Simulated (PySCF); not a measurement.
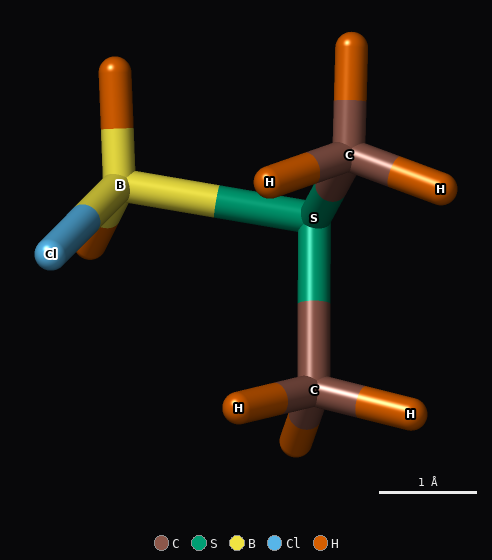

Figure 1. The structure as given in the input (stick view, seen at a tilt). Bond lengths as drawn: B–Cl 1.83 Å, B–H 1.16 to 1.18 Å, B–S 2.04 Å, C–H 1.05 to 1.12 Å and C–S 1.81 to 1.82 Å.

**C2H8BClS: geometry relaxation**

The run: geometry relaxation of C2H8BClS. Method and program: PBE0-D3(BJ)/def2-SVP geometry optimisation, gas phase (PySCF 2.14.0).

It belongs to a series of runs on one base structure; here: H on B replaced by Cl.

## The program's output
```
step   0  E = -963.53782370  max force = 0.040275
step   1  E = -963.54444783  max force = 0.010911
step   2  E = -963.54480062  max force = 0.002358
step   3  E = -963.54486438  max force = 0.000771
step   4  E = -963.54489316  max force = 0.001152
step   5  E = -963.54490839  max force = 0.000704
step   6  E = -963.54491287  max force = 0.000579
step   7  E = -963.54491443  max force = 0.000204
optimisation converged
```

## Trajectory as extended XYZ (Å, eV, eV/Å), 8 frames, from step=0 to step=7
```
13
Properties=species:S:1:pos:R:3:forces:R:3 step=0 energy=-26219.19967
C    -0.9947   -1.2293   -0.3779   -1.1317   2.0710  -0.0527
S    -0.2533   -0.1940    0.9115    0.2407   0.1510  -0.5336
C    -0.6912    1.4496    0.2541    0.9890  -0.3535   1.2573
B     1.7146   -0.3086    0.3751   -1.1465  -0.1804  -0.6873
Cl    1.7524    0.0967   -1.4060    0.2402   0.1169  -0.4868
H    -2.0831   -0.9887   -0.4117    0.4921  -0.3061   0.0373
H    -0.5271   -0.9725   -1.3302    0.1858  -0.0313  -0.2013
H    -0.8304   -2.2378   -0.1257    0.2562  -1.6664   0.4373
H    -1.7522    1.5420    0.2127   -1.1818   0.0750  -0.1178
H    -0.2862    2.1846    0.9706   -0.0486  -0.1208  -0.1245
H    -0.2075    1.5657   -0.7009    0.2655   0.0910  -0.7407
H     1.9728   -1.4380    0.5847    0.1844  -0.8257   0.2890
H     2.1917    0.5133    1.0332    0.6548   0.9794   0.9240
13
Properties=species:S:1:pos:R:3:forces:R:3 step=1 energy=-26219.37992
C    -1.5073   -1.0592   -1.2136    0.2605  -0.5611   0.1855
S    -0.6410   -0.0902    0.0302   -0.0871   0.1471  -0.0022
C    -1.1051    1.5732   -0.4806   -0.1914   0.0126  -0.1455
B     1.2498   -0.1703   -0.5030    0.1200   0.0825  -0.1273
Cl    1.3583    0.2510   -2.3159   -0.0247  -0.0505   0.2079
H    -2.5836   -0.8775   -1.1407   -0.1150   0.0886  -0.0142
H    -1.0988   -0.8148   -2.2031   -0.0259   0.0278  -0.0482
H    -1.3048   -2.1250   -0.9766   -0.0445   0.3804  -0.1185
H    -2.2048    1.6723   -0.4945    0.2136  -0.0445   0.0317
H    -0.6772    2.2691    0.2507    0.0310   0.0114   0.0319
H    -0.6678    1.7554   -1.4760   -0.0616   0.0276   0.0773
H     1.5516   -1.3226   -0.2595    0.0117   0.0417  -0.0002
H     1.7526    0.6855    0.2129   -0.0865  -0.1637  -0.0783
13
Properties=species:S:1:pos:R:3:forces:R:3 step=2 energy=-26219.38952
C    -1.4972   -1.0627   -1.2122    0.0140  -0.1213   0.0498
S    -0.6407   -0.0799    0.0272   -0.0342   0.0600   0.0003
C    -1.1133    1.5817   -0.4834   -0.0116  -0.0250  -0.0310
B     1.2514   -0.1783   -0.5049    0.0413   0.0456  -0.0897
Cl    1.3613    0.2373   -2.3095   -0.0046  -0.0077   0.0717
H    -2.5772   -0.8771   -1.1418    0.0110   0.0170  -0.0238
H    -1.0933   -0.8161   -2.2045   -0.0217   0.0184  -0.0064
H    -1.2906   -2.1176   -0.9786    0.0050   0.0680  -0.0160
H    -2.2079    1.6716   -0.4789    0.0166  -0.0067   0.0197
H    -0.6786    2.2768    0.2466    0.0112  -0.0084   0.0001
H    -0.6938    1.7739   -1.4818   -0.0098   0.0036   0.0063
H     1.5469   -1.3301   -0.2585   -0.0126   0.0005   0.0162
H     1.7550    0.6674    0.2104   -0.0045  -0.0440   0.0028
13
Properties=species:S:1:pos:R:3:forces:R:3 step=3 energy=-26219.39125
C    -1.4951   -1.0644   -1.2096   -0.0072   0.0301  -0.0071
S    -0.6404   -0.0740    0.0254   -0.0059   0.0117   0.0060
C    -1.1168    1.5836   -0.4882    0.0133  -0.0191   0.0017
B     1.2535   -0.1795   -0.5060    0.0006   0.0111  -0.0397
Cl    1.3695    0.2477   -2.3024   -0.0037   0.0013   0.0091
H    -2.5754   -0.8804   -1.1407    0.0085  -0.0030  -0.0048
H    -1.0971   -0.8145   -2.2036   -0.0063   0.0047   0.0003
H    -1.2816   -2.1145   -0.9767    0.0137  -0.0384   0.0086
H    -2.2101    1.6720   -0.4675   -0.0242   0.0113   0.0103
H    -0.6721    2.2788    0.2358    0.0052   0.0024  -0.0083
H    -0.7106    1.7750   -1.4915    0.0015  -0.0004  -0.0086
H     1.5366   -1.3351   -0.2633   -0.0091  -0.0120   0.0071
H     1.7616    0.6523    0.2185    0.0136   0.0002   0.0254
13
Properties=species:S:1:pos:R:3:forces:R:3 step=4 energy=-26219.39204
C    -1.4918   -1.0655   -1.2075   -0.0100   0.0592  -0.0246
S    -0.6404   -0.0695    0.0254   -0.0008  -0.0050   0.0060
C    -1.1198    1.5855   -0.4918    0.0069  -0.0087   0.0075
B     1.2539   -0.1806   -0.5065   -0.0158  -0.0027   0.0104
Cl    1.3725    0.2609   -2.2966    0.0040   0.0050  -0.0209
H    -2.5729   -0.8861   -1.1391    0.0031  -0.0122   0.0069
H    -1.0981   -0.8123   -2.2024    0.0032  -0.0034   0.0040
H    -1.2709   -2.1141   -0.9751    0.0081  -0.0424   0.0099
H    -2.2127    1.6772   -0.4563   -0.0182   0.0085   0.0045
H    -0.6641    2.2831    0.2229    0.0049   0.0037  -0.0073
H    -0.7257    1.7721   -1.5008    0.0021  -0.0030  -0.0076
H     1.5239   -1.3412   -0.2707   -0.0029  -0.0088  -0.0043
H     1.7682    0.6376    0.2289    0.0153   0.0098   0.0154
13
Properties=species:S:1:pos:R:3:forces:R:3 step=5 energy=-26219.39245
C    -1.4894   -1.0657   -1.2059   -0.0014   0.0320  -0.0185
S    -0.6410   -0.0659    0.0261    0.0039  -0.0080   0.0003
C    -1.1231    1.5868   -0.4946   -0.0010   0.0032   0.0042
B     1.2536   -0.1813   -0.5062   -0.0120  -0.0073   0.0362
Cl    1.3770    0.2750   -2.2917   -0.0002   0.0041  -0.0212
H    -2.5714   -0.8932   -1.1362   -0.0003  -0.0102   0.0096
H    -1.0989   -0.8095   -2.2013    0.0059  -0.0048   0.0030
H    -1.2610   -2.1137   -0.9742    0.0002  -0.0144   0.0023
H    -2.2155    1.6834   -0.4449   -0.0025   0.0012   0.0011
H    -0.6553    2.2877    0.2092    0.0039   0.0017  -0.0045
H    -0.7409    1.7666   -1.5095   -0.0001  -0.0020  -0.0022
H     1.5123   -1.3469   -0.2800   -0.0004  -0.0022  -0.0093
H     1.7755    0.6238    0.2394    0.0040   0.0066  -0.0010
13
Properties=species:S:1:pos:R:3:forces:R:3 step=6 energy=-26219.39257
C    -1.4878   -1.0655   -1.2057    0.0016   0.0039  -0.0062
S    -0.6415   -0.0650    0.0272   -0.0012  -0.0036  -0.0023
C    -1.1239    1.5872   -0.4951   -0.0041   0.0057   0.0004
B     1.2522   -0.1814   -0.5053   -0.0047  -0.0058   0.0298
Cl    1.3753    0.2812   -2.2899    0.0032   0.0025  -0.0138
H    -2.5703   -0.8974   -1.1346   -0.0016  -0.0038   0.0052
H    -1.0979   -0.8078   -2.2009    0.0026  -0.0015   0.0018
H    -1.2561   -2.1135   -0.9749   -0.0015   0.0023  -0.0012
H    -2.2159    1.6866   -0.4392    0.0032  -0.0014   0.0011
H    -0.6500    2.2897    0.2030    0.0026  -0.0001  -0.0011
H    -0.7470    1.7630   -1.5129   -0.0015  -0.0012   0.0011
H     1.5073   -1.3490   -0.2848    0.0020   0.0013  -0.0072
H     1.7777    0.6191    0.2433   -0.0005   0.0019  -0.0074
13
Properties=species:S:1:pos:R:3:forces:R:3 step=7 energy=-26219.39261
C    -1.4875   -1.0653   -1.2060    0.0022  -0.0073   0.0018
S    -0.6419   -0.0651    0.0275   -0.0001  -0.0001  -0.0029
C    -1.1244    1.5873   -0.4946   -0.0013   0.0021  -0.0015
B     1.2516   -0.1814   -0.5047    0.0021  -0.0024   0.0105
Cl    1.3755    0.2828   -2.2899   -0.0015   0.0006  -0.0016
H    -2.5704   -0.8999   -1.1333   -0.0008   0.0007   0.0004
H    -1.0982   -0.8065   -2.2010   -0.0005   0.0008  -0.0007
H    -1.2542   -2.1133   -0.9762   -0.0003   0.0061  -0.0018
H    -2.2161    1.6879   -0.4353    0.0030  -0.0013   0.0014
H    -0.6471    2.2901    0.2008    0.0013  -0.0010   0.0004
H    -0.7506    1.7614   -1.5138   -0.0013   0.0000   0.0009
H     1.5069   -1.3494   -0.2870    0.0002   0.0016  -0.0020
H     1.7783    0.6185    0.2437   -0.0030   0.0002  -0.0049
```

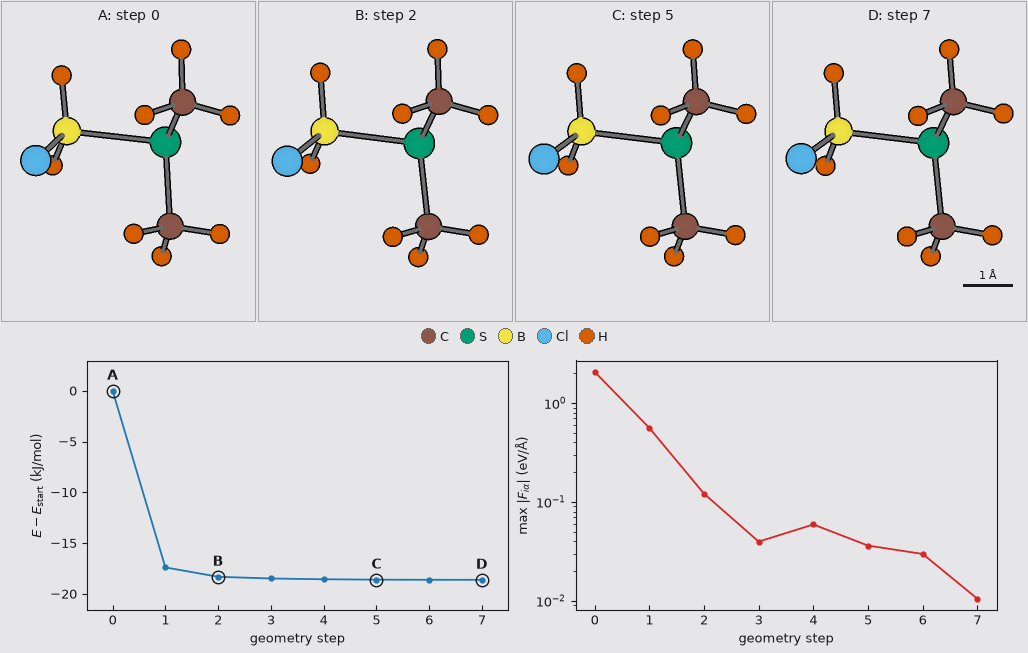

Figure 2. Frames of the relaxation (ball-and-stick view, seen at a tilt) above the curves, on which the letters mark them (steps are counted from 0).

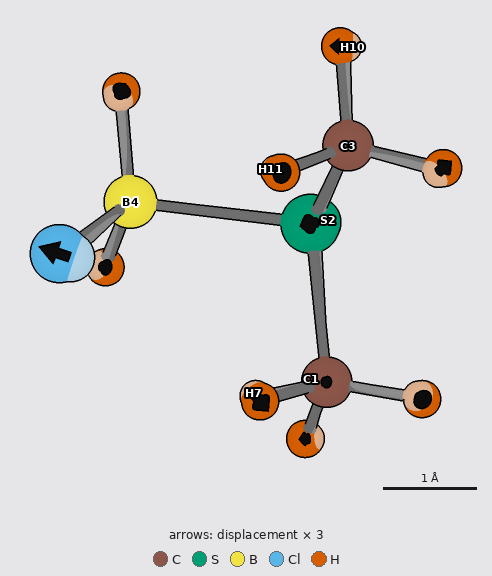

Figure 3. Start (faint) and end (solid) with the displacements as black arrows, magnified 3 times (ball-and-stick view, seen at a tilt). The two geometries are laid on each other by the best rigid fit. The atom that moves furthest after the best rigid fit is Cl5 (0.12 Å). By element the largest moves are Cl 0.12 Å, H 0.10 Å, S 0.08 Å, C 0.03 Å, B 0.02 Å. Distances before and after: S2–B4 2.043 → 1.970 Å, B4–H13 1.156 → 1.215 Å, C1–H8 1.052 → 1.098 Å, B4–H12 1.177 → 1.215 Å. Among the angles that change: H12–B4–H13 119.4° → 115.5°, C1–S2–B4 100.1° → 103.5°, S2–B4–Cl5 105.3° → 108.1°. Over 7 geometry steps the energy falls by 18.6 kJ/mol. Largest force component: 2.1 eV/Å at the start, 0.011 eV/Å at the end. (Atoms are counted from 1 in the order of the input.)

The run was set up as follows.

## Input file
```
{"job": {"xc": "PBE0", "basis": "def2-SVP", "d3": "d3bj", "grid": 1, "shake": 0.01, "kind": "geom"}, "charge": 0, "multiplicity": 1}
C     -0.994690    -1.229280    -0.377870
S     -0.253260    -0.194000     0.911480
C     -0.691220     1.449610     0.254130
B      1.714570    -0.308630     0.375110
Cl     1.752430     0.096700    -1.406040
H     -2.083090    -0.988700    -0.411650
H     -0.527050    -0.972450    -1.330170
H     -0.830440    -2.237770    -0.125680
H     -1.752230     1.542030     0.212670
H     -0.286150     2.184560     0.970630
H     -0.207510     1.565740    -0.700870
H      1.972790    -1.438030     0.584740
H      2.191660     0.513330     1.033190
```

The first line tells a small driver script what to run in PySCF; the rest is the geometry in Å.

Launched with:
```bash
OMP_NUM_THREADS=1 python <driver script> task.json out
```

## Summary

```json
{"quantity": "outcome", "value": "converged"}
{"quantity": "total energy", "value": "−963.544914 hartree"}
{"quantity": "dipole moment", "value": "5.07 D"}
{"quantity": "point group", "value": "Cs"}
{"quantity": "hardware", "value": "1 CPU thread, shared host"}
{"quantity": "wall time", "value": "25 s"}
{"quantity": "peak memory", "value": "0.51 GiB"}
```

Hardware: one thread of AMD EPYC 9R45. The machine was shared with other jobs.
